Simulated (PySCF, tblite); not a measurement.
# C5H10AsNO: infrared bands, NMR shifts, spin-spin couplings, electronic excitations and core binding energies in gas and solvents, part 2 of 4

tblite 0.8.0 and PySCF 2.14.0. Atoms count from 0. The steps go on from the part before.

## (6) J couplings: B3LYP/pcSseg-1+pcJ-1

Job settings and geometry (Å):

```
{"job": {"kind": "j", "xc": "B3LYP", "basis": "pcJ-1"}, "charge": 0, "multiplicity": 1}
N      2.835064    -0.418966     0.902936
C      1.712174     0.345517     0.843362
O      1.549372     1.313874     1.559159
C      0.675995    -0.112764    -0.162630
C     -0.244855     1.020970    -0.612170
C     -1.641863     0.492877    -0.912920
C     -2.071659    -0.386890     0.252938
As    -0.507101    -1.506223     0.711745
H      2.935660    -1.269739     0.369946
H      3.505763    -0.219176     1.632883
H      1.166694    -0.610086    -1.012799
H      0.184571     1.552495    -1.477001
H     -0.285870     1.745133     0.217753
H     -1.634510    -0.103286    -1.842122
H     -2.348881     1.324478    -1.074373
H     -2.941394    -1.023196     0.032912
H     -2.311018     0.215635     1.143431
H     -0.610826    -2.355589    -0.557780
```

With the program's defaults for keys left out, this is: B3LYP/pcJ-1 As:pcSseg-1 indirect spin-spin coupling, non-relativistic, gas phase.

Standard output:

```text
coarse grid: 68256 points
cycle   1  E = -2562.0576264006  dE =  2.221e-01  |g| = 1.188e+00  |ddm| = 3.639e+00
cycle   2  E = -2561.3136696961  dE =  7.440e-01  |g| = 2.179e+00  |ddm| = 3.053e+00
cycle   3  E = -2562.2109812546  dE = -8.973e-01  |g| = 4.902e-01  |ddm| = 2.656e+00
cycle   4  E = -2562.2510349131  dE = -4.005e-02  |g| = 1.519e-01  |ddm| = 4.181e-01
cycle   5  E = -2562.2550907465  dE = -4.056e-03  |g| = 4.132e-02  |ddm| = 1.448e-01
cycle   6  E = -2562.2555055944  dE = -4.148e-04  |g| = 9.338e-03  |ddm| = 4.494e-02
cycle   7  E = -2562.2555217249  dE = -1.613e-05  |g| = 3.723e-03  |ddm| = 9.929e-03
cycle   8  E = -2562.2555247209  dE = -2.996e-06  |g| = 8.005e-04  |ddm| = 3.108e-03
final grid: 145040 points
cycle   9  E = -2562.2555385836  dE = -1.136e-07  |g| = 1.402e-03  |ddm| = 4.757e-03
cycle  10  E = -2562.2555375870  dE =  9.966e-07  |g| = 2.714e-03  |ddm| = 3.007e-03
cycle  11  E = -2562.2555389327  dE = -1.346e-06  |g| = 2.940e-04  |ddm| = 2.084e-03
cycle  12  E = -2562.2555389487  dE = -1.591e-08  |g| = 3.983e-05  |ddm| = 2.412e-04
cycle  13  E = -2562.2555389490  dE = -3.256e-10  |g| = 1.184e-05  |ddm| = 3.969e-05
converged SCF energy = -2562.2555389490

Indirect spin-spin couplings (Hz)
  i      j    bonds     total        FC       PSO       DSO        SD
  0 N    1 C    1    -17.493   -20.731     3.404    -0.132    -0.034
  0 N    2 O    2      0.852     2.328    -2.311    -0.016     0.851
  0 N    3 C    2    -10.957   -11.132     0.194    -0.027     0.009
  0 N    4 C    3     -0.236    -0.231    -0.033     0.019     0.010
  0 N    5 C    4     -0.379    -0.373    -0.028     0.025    -0.002
  0 N    8 H    1    -94.483   -91.325    -2.446    -0.364    -0.348
  0 N    9 H    1    -95.015   -92.156    -2.220    -0.347    -0.292
  0 N   10 H    3     -0.747    -0.747     0.082    -0.111     0.030
  0 N   12 H    4      0.221     0.210    -0.091     0.099     0.003
  0 N   14 H    5     -0.719    -0.725    -0.106     0.113    -0.001
  1 C    2 O    1     28.407    15.012    13.522    -0.128         -
  1 C    3 C    1     53.871    55.288    -1.845     0.428         -
  1 C    4 C    2     -0.527    -0.493    -0.139     0.105         -
  1 C    5 C    3      3.715     3.685     0.050    -0.020         -
  1 C    6 C    3      0.874     0.907    -0.005    -0.028         -
  1 C    8 H    2      5.829     6.892    -0.707    -0.356         -
  1 C    9 H    2     -0.779     0.339    -0.761    -0.358         -
  1 C   10 H    2     -3.253    -3.208    -0.398     0.353         -
  1 C   11 H    3      0.566     0.506    -0.052     0.112         -
  1 C   12 H    3      6.412     6.633    -0.649     0.428         -
  1 C   13 H    4     -0.383    -0.382     0.176    -0.177         -
  1 C   14 H    4      0.406     0.426     0.184    -0.203         -
  1 C   15 H    4     -0.424    -0.277     0.215    -0.363         -
  1 C   16 H    4     -0.173    -0.096    -0.069    -0.009         -
  1 C   17 H    3      4.551     4.843     0.081    -0.372         -
  2 O    3 C    2     -1.798    -2.652     0.861    -0.007         -
  2 O    4 C    3     -1.937    -2.221     0.311    -0.027         -
  2 O    8 H    3     -1.324    -2.638     0.893     0.422         -
  2 O    9 H    3      1.052    -0.438     1.445     0.044         -
  2 O   10 H    3     -1.178    -1.559     0.132     0.249         -
  2 O   11 H    4      0.169     0.187    -0.053     0.035         -
  2 O   12 H    4      0.478     0.291     0.508    -0.321         -
  2 O   13 H    5     -0.429    -0.456    -0.123     0.150         -
  3 C    4 C    1     37.548    38.199    -1.001     0.350         -
  3 C    5 C    2      2.619     2.828    -0.309     0.100         -
  3 C    6 C    2      1.912     1.850     0.005     0.056         -
  3 C    8 H    3      0.379     0.232    -0.211     0.358         -
  3 C    9 H    3      7.643     7.612     0.471    -0.441         -
  3 C   10 H    1    140.932   138.647     0.726     1.558         -
  3 C   11 H    2     -0.844    -0.976    -0.067     0.199         -
  3 C   12 H    2     -5.068    -5.324    -0.088     0.344         -
  3 C   13 H    3      1.509     1.392    -0.117     0.234         -
  3 C   14 H    3     12.518    12.468     0.310    -0.260         -
  3 C   15 H    3      3.974     4.112     0.260    -0.399         -
  3 C   16 H    3     -0.475    -0.460     0.031    -0.047         -
  3 C   17 H    2     -0.748    -0.700    -0.152     0.104         -
  4 C    5 C    1     37.523    37.833    -0.584     0.274         -
  4 C    6 C    2      1.870     2.081    -0.303     0.092         -
  4 C    8 H    4      0.547     0.547     0.190    -0.190         -
  4 C    9 H    4      1.300     1.304     0.330    -0.335         -
  4 C   10 H    2     -1.869    -1.955    -0.060     0.146         -
  4 C   11 H    1    135.254   133.387     0.817     1.050         -
  4 C   12 H    1    137.530   135.889     0.467     1.174         -
  4 C   13 H    2     -4.449    -4.505    -0.004     0.061         -
  4 C   14 H    2     -0.235    -0.308     0.069     0.004         -
  4 C   15 H    3     11.093    11.081     0.359    -0.347         -
  4 C   16 H    3      0.901     0.850    -0.098     0.149         -
  4 C   17 H    3     -0.025     0.072     0.048    -0.144         -
  5 C    6 C    1     33.431    33.907    -0.774     0.298         -
  5 C    9 H    5      0.404     0.443     0.275    -0.314         -
  5 C   10 H    3     -0.099    -0.124    -0.013     0.038         -
  5 C   11 H    2     -0.666    -0.737     0.084    -0.013         -
  5 C   12 H    2     -4.039    -4.087    -0.033     0.081         -
  5 C   13 H    1    132.722   130.837     0.830     1.055         -
  5 C   14 H    1    134.886   133.091     0.832     0.963         -
  5 C   15 H    2     -1.651    -1.786     0.138    -0.003         -
  5 C   16 H    2     -2.281    -2.410     0.069     0.060         -
  5 C   17 H    3      1.433     1.420    -0.145     0.158         -
  6 C    8 H    5     -0.249    -0.050     0.145    -0.345         -
  6 C   10 H    3      0.460     0.524     0.204    -0.269         -
  6 C   11 H    3     13.202    13.145     0.373    -0.316         -
  6 C   12 H    3      1.903     1.792    -0.125     0.236         -
  6 C   13 H    2     -3.373    -3.518     0.004     0.140         -
  6 C   14 H    2     -1.989    -2.177     0.142     0.046         -
  6 C   15 H    1    144.264   142.149     0.916     1.200         -
  6 C   16 H    1    141.619   139.478     0.891     1.250         -
  6 C   17 H    2     -1.315    -1.225    -0.071    -0.020         -
  8 H    9 H    2      7.210     6.314     6.398    -5.502         -
  8 H   10 H    4      0.353    -0.182    -2.079     2.614         -
  8 H   14 H    6     -0.170    -0.011     0.914    -1.073         -
  8 H   15 H    6     -0.611    -0.023     0.687    -1.274         -
  8 H   16 H    6     -0.491     0.006     0.734    -1.231         -
  9 H   10 H    4      0.972     0.851     1.931    -1.809         -
  9 H   13 H    6     -0.195    -0.025     1.017    -1.187         -
  9 H   14 H    6      0.156     0.283     1.014    -1.141         -
  9 H   15 H    6     -0.461    -0.050     0.970    -1.382         -
  9 H   16 H    6     -0.241     0.008     0.701    -0.950         -
  9 H   17 H    5     -0.428     0.117     1.004    -1.550         -
 10 H   11 H    3      9.302     8.930    -0.504     0.876         -
 10 H   12 H    3     12.473    12.201     2.171    -1.899         -
 10 H   14 H    4     -0.614    -0.672     1.398    -1.340         -
 10 H   15 H    4     -0.623    -0.110     1.009    -1.522         -
 10 H   16 H    4     -0.847    -0.363     1.436    -1.920         -
 10 H   17 H    3     12.075    11.052    -1.258     2.282         -
 11 H   12 H    2    -15.261   -15.712     1.730    -1.278         -
 11 H   13 H    3      6.240     6.050    -0.013     0.203         -
 11 H   14 H    3      1.376     1.287     0.403    -0.314         -
 11 H   15 H    4      1.350     1.336     1.647    -1.633         -
 11 H   16 H    4     -0.319    -0.400     1.444    -1.363         -
 11 H   17 H    4     -0.435    -0.366     0.677    -0.746         -
 12 H   13 H    3     16.862    16.683     2.420    -2.240         -
 12 H   14 H    3      6.259     6.074    -0.132     0.317         -
 12 H   15 H    4     -0.331    -0.360     1.420    -1.390         -
 12 H   17 H    4     -1.178    -0.261     1.221    -2.137         -
 13 H   14 H    2    -13.710   -14.155     2.082    -1.637         -
 13 H   15 H    3      6.606     6.195    -0.050     0.461         -
 13 H   16 H    3     14.850    14.630     2.490    -2.269         -
 13 H   17 H    4      0.691    -0.285    -1.276     2.252         -
 14 H   15 H    3      1.598     1.350     0.748    -0.501         -
 14 H   16 H    3      6.569     6.244     0.030     0.295         -
 14 H   17 H    4     -0.290    -0.206     1.123    -1.207         -
 15 H   16 H    2    -13.305   -14.380     2.329    -1.254         -
 15 H   17 H    3      6.000     5.533    -0.409     0.876         -
 16 H   17 H    3     13.317    14.996     1.578    -3.257         -
```

It took 3.9 min on 1 thread of Arm Neoverse N1, shared host; peak memory 1.7 GiB.

Couplings of 1 Hz or more, nine at most for each number of bonds (isotopes 13C, 1H, 15N, 17O):

```tsv
pair	bonds	J (Hz)	Fermi contact (Hz)	dihedral (°)
C6–H15	1	144.3	142.1	–
C6–H16	1	141.6	139.5	–
C3–H10	1	140.9	138.6	–
C4–H12	1	137.5	135.9	–
C4–H11	1	135.3	133.4	–
C5–H14	1	134.9	133.1	–
C5–H13	1	132.7	130.8	–
N0–H9	1	-95.0	-92.2	–
N0–H8	1	-94.5	-91.3	–
H11–H12	2	-15.3	-15.7	–
H13–H14	2	-13.7	-14.2	–
H15–H16	2	-13.3	-14.4	–
N0–C3	2	-11.0	-11.1	–
H8–H9	2	7.2	6.3	–
C1–H8	2	5.8	6.9	–
C3–H12	2	-5.1	-5.3	–
C4–H13	2	-4.4	-4.5	–
C5–H12	2	-4.0	-4.1	–
H12–H13	3	16.9	16.7	171
H13–H16	3	14.8	14.6	-167
H16–H17	3	13.3	15.0	170
C6–H11	3	13.2	13.1	172
C3–H14	3	12.5	12.5	171
H10–H12	3	12.5	12.2	-152
H10–H17	3	12.1	11.1	-23
C4–H15	3	11.1	11.1	-165
H10–H11	3	9.3	8.9	-37
H11–H15	4	1.4	1.3	–
C4–H9	4	1.3	1.3	–
H12–H17	4	-1.2	-0.3	–
```

The spin-dipole term was solved for some atoms only; pairs without it lack that part.

The response was solved for the nuclei of C, H, N alone, so couplings that need other nuclei can be missing.

Quadrupole couplings from the field gradients of the same density:

```tsv
atom	isotope	eQq/h (MHz)	η
As7	75As	-207.6	0.23
O2	17O	9.501	0.03
N0	14N	-4.852	0.03
```

Joined with the shifts from before (PBE0/pcSseg-1, unscaled), the couplings predict the line list below for 500 MHz. Couplings to quadrupolar nuclei are left out.

¹H NMR δ 4.44 (br, 1H), 4.31 (br, 1H), 3.48 (m, 1H), 2.52 (m, 1H), 2.31 (m, 1H), 2.30 (m, 1H), 1.89 (m, 1H), 1.75 (m, 1H), 1.48 (m, 1H), 1.42 (m, 1H).

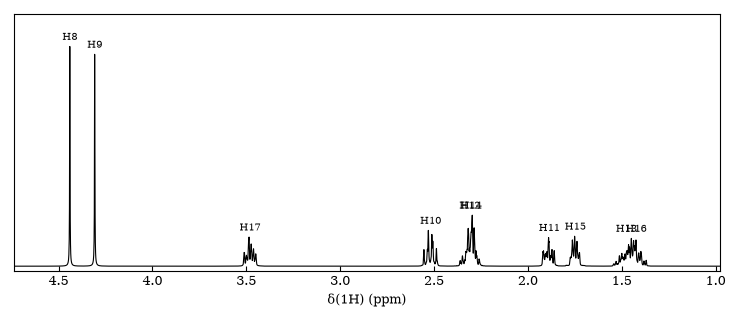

Simulated proton spectrum at 500 MHz, by exact diagonalisation of each spin system; lines 1.2 Hz wide, exchangeable protons uncoupled.

## (7) TDDFT and polarisability: CAM-B3LYP/def2-SVPD

Same as in step 6 but for these lines:

```diff
@@ -1,2 +1,2 @@
-{"job": {"kind": "j", "xc": "B3LYP", "basis": "pcJ-1"}, "charge": 0, "multiplicity": 1}
+{"job": {"kind": "uv", "xc": "CAM-B3LYP", "basis": "def2-SVPD", "ip": true, "dynamic": true}, "charge": 0, "multiplicity": 1}
 N      2.835064    -0.418966     0.902936
```

With the program's defaults for keys left out, this is: TDDFT CAM-B3LYP/def2-SVPD, vertical, gas phase, core orbitals frozen in the response.

Standard output:

```text
coarse grid: 68256 points
cycle   1  E = -2561.7327779992  dE =  5.233e-01  |g| = 8.712e-01  |ddm| = 6.555e+00
cycle   2  E = -2561.4684260565  dE =  2.644e-01  |g| = 1.492e+00  |ddm| = 2.726e+00
cycle   3  E = -2561.8887421050  dE = -4.203e-01  |g| = 1.301e-01  |ddm| = 1.820e+00
cycle   4  E = -2561.8914815537  dE = -2.739e-03  |g| = 6.278e-02  |ddm| = 2.441e-01
cycle   5  E = -2561.8922928672  dE = -8.113e-04  |g| = 7.555e-03  |ddm| = 1.021e-01
cycle   6  E = -2561.8923114193  dE = -1.855e-05  |g| = 2.712e-03  |ddm| = 2.264e-02
cycle   7  E = -2561.8923136277  dE = -2.208e-06  |g| = 1.126e-03  |ddm| = 8.720e-03
final grid: 145040 points
cycle   8  E = -2561.8923244795  dE = -2.478e-07  |g| = 1.281e-03  |ddm| = 1.444e-02
cycle   9  E = -2561.8923242481  dE =  2.313e-07  |g| = 1.691e-03  |ddm| = 4.406e-03
cycle  10  E = -2561.8923248992  dE = -6.511e-07  |g| = 1.861e-04  |ddm| = 2.257e-03
cycle  11  E = -2561.8923249066  dE = -7.371e-09  |g| = 5.798e-05  |ddm| = 2.625e-04
cycle  12  E = -2561.8923249076  dE = -1.037e-09  |g| = 2.120e-05  |ddm| = 1.833e-04
cycle  13  E = -2561.8923249077  dE = -1.182e-10  |g| = 4.207e-06  |ddm| = 5.066e-05
converged SCF energy = -2561.8923249077

Static polarisability (au): isotropic 99.210, principal 85.093 100.527 112.009

Singlet excitations
state   eV       nm        f      main configurations
  1   5.6353    220.0   0.00066   H-1->L 0.31, H-1->L+2 0.28, H-1->L+7 0.10
  2   5.9999    206.6   0.08940   H->L 0.84
  3   6.2812    197.4   0.03612   H->L+1 0.81
  4   6.7338    184.1   0.05406   H->L+2 0.80
  5   6.9804    177.6   0.01983   H-1->L+1 0.49, H-1->L 0.31
  6   7.0812    175.1   0.01063   H-2->L 0.62, H-2->L+1 0.15
  7   7.2860    170.2   0.02014   H-1->L+2 0.29, H-1->L+1 0.18, H-1->L 0.17
  8   7.3954    167.7   0.08862   H-2->L+1 0.30, H-2->L+2 0.26, H-2->L 0.09
  9   7.5532    164.1   0.03481   H->L+3 0.46, H->L+5 0.10, H-3->L 0.08
 10   7.6971    161.1   0.06204   H-3->L+1 0.37, H-3->L 0.11, H->L+5 0.09

Triplet excitations (Tamm-Dancoff, eV): 5.0015 5.1962 5.3899 5.6394
Vertical ionisation energy (delta-SCF) = 9.1721 eV
```

It took 13 min on 1 thread of Arm Neoverse N1, shared host; peak memory 1.5 GiB.

The orbitals next to the gap, with their largest atomic shares:

```tsv
orbital	eV	atoms
HOMO−3	-9.95	As7 23 %, C6 21 %, C3 18 %
HOMO−2	-9.39	N0 48 %, O2 30 %, C1 11 %
HOMO−1	-8.88	O2 64 %, C3 11 %, C1 10 %
HOMO	-8.40	As7 60 %, C6 9 %, C3 9 %
LUMO	0.80	As7 34 %, C1 9 %, C3 9 %
LUMO+1	0.95	As7 21 %, H17 14 %, H10 10 %
LUMO+2	1.36	As7 20 %, C1 12 %, O2 9 %
```

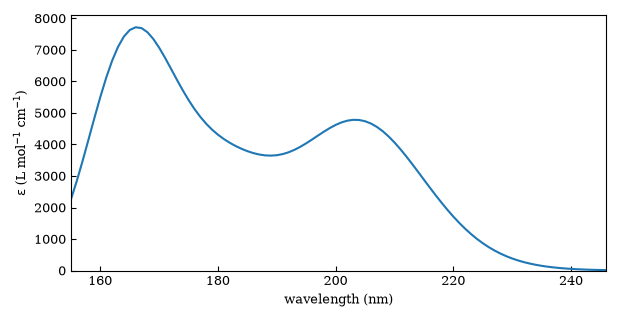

Absorption spectrum: each of the 10 states is a Gaussian band of 0.4 eV half-width at 1/e. Beyond the last state computed it falls off for lack of states.

Ground-state properties from the same run:

```tsv
property	computed
dipole moment (D)	3.32
polarisability (Å³)	14.70
HOMO–LUMO gap (eV)	9.20
−ε(HOMO) (eV)	8.40
C6 with itself (au)	3889
```

## (8) Nuclear shieldings: CAM-B3LYP/pcSseg-1

Same as in step 7 but for these lines:

```diff
@@ -1,2 +1,2 @@
-{"job": {"kind": "uv", "xc": "CAM-B3LYP", "basis": "def2-SVPD", "ip": true, "dynamic": true}, "charge": 0, "multiplicity": 1}
+{"job": {"kind": "nmr", "xc": "CAM-B3LYP", "basis": "pcSseg-1", "pop": false}, "charge": 0, "multiplicity": 1}
 N      2.835064    -0.418966     0.902936
```

Level: GIAO CAM-B3LYP/pcSseg-1 NMR shielding, non-relativistic, gas phase.

Standard output:

```text
coarse grid: 68256 points
cycle   1  E = -2561.9440667619  dE =  4.961e-01  |g| = 1.123e+00  |ddm| = 3.907e+00
cycle   2  E = -2561.6800841514  dE =  2.640e-01  |g| = 1.595e+00  |ddm| = 2.205e+00
cycle   3  E = -2562.1086118117  dE = -4.285e-01  |g| = 2.691e-01  |ddm| = 1.639e+00
cycle   4  E = -2562.1199693607  dE = -1.136e-02  |g| = 7.817e-02  |ddm| = 2.031e-01
cycle   5  E = -2562.1208553580  dE = -8.860e-04  |g| = 1.199e-02  |ddm| = 6.224e-02
cycle   6  E = -2562.1208920141  dE = -3.666e-05  |g| = 4.020e-03  |ddm| = 1.534e-02
cycle   7  E = -2562.1208959599  dE = -3.946e-06  |g| = 1.228e-03  |ddm| = 5.576e-03
final grid: 145040 points
cycle   8  E = -2562.1209070399  dE = -1.865e-07  |g| = 1.454e-03  |ddm| = 3.820e-03
cycle   9  E = -2562.1209066552  dE =  3.847e-07  |g| = 2.118e-03  |ddm| = 2.507e-03
cycle  10  E = -2562.1209074638  dE = -8.086e-07  |g| = 2.192e-04  |ddm| = 1.566e-03
cycle  11  E = -2562.1209074728  dE = -8.979e-09  |g| = 5.454e-05  |ddm| = 1.979e-04
cycle  12  E = -2562.1209074739  dE = -1.089e-09  |g| = 2.148e-05  |ddm| = 1.398e-04
cycle  13  E = -2562.1209074740  dE = -1.155e-10  |g| = 4.598e-06  |ddm| = 3.108e-05
converged SCF energy = -2562.1209074740

GIAO shielding tensors (ppm)
atom      isotropic    diamagn.    paramagn.     s11        s22        s33       span
  0 N      151.766     321.130    -169.364     59.557    143.104    252.635    193.078
  1 C        1.639     246.523    -244.885    -92.426      2.963     94.378    186.804
  2 O      -83.816     402.805    -486.621   -392.528   -206.346    347.426    739.954
  3 C      142.026     251.392    -109.366    109.856    141.626    174.595     64.740
  4 C      149.474     245.150     -95.677    119.455    160.437    168.528     49.073
  5 C      145.490     246.629    -101.139    116.318    152.976    167.177     50.859
  6 C      155.507     248.731     -93.224    129.380    160.597    176.544     47.164
  7 As    1356.511    2873.797   -1517.286   1027.594   1503.416   1538.522    510.928
  8 H       27.000      32.484      -5.484     22.085     26.443     32.473     10.388
  9 H       27.056      28.419      -1.363     22.080     22.834     36.253     14.173
 10 H       28.933      34.041      -5.108     25.341     26.552     34.907      9.565
 11 H       29.506      30.132      -0.626     23.892     27.622     37.003     13.111
 12 H       29.034      30.985      -1.951     23.725     28.190     35.185     11.460
 13 H       29.901      30.844      -0.943     25.705     27.177     36.821     11.116
 14 H       29.111      28.631       0.480     23.549     26.371     37.412     13.863
 15 H       29.679      29.107       0.572     24.273     26.694     38.071     13.797
 16 H       29.963      30.139      -0.177     24.869     27.224     37.795     12.926
 17 H       27.941      30.837      -2.896     21.810     23.837     38.176     16.366
```

Wall time 79 s (1 thread of Arm Neoverse N1, shared host); peak memory 1.3 GiB.

In short: δ C1 180.8, C3 40.4, C5 37.0, C4 33.0, H8 4.33, H9 4.27 ppm.

[end of part 2 of 4]
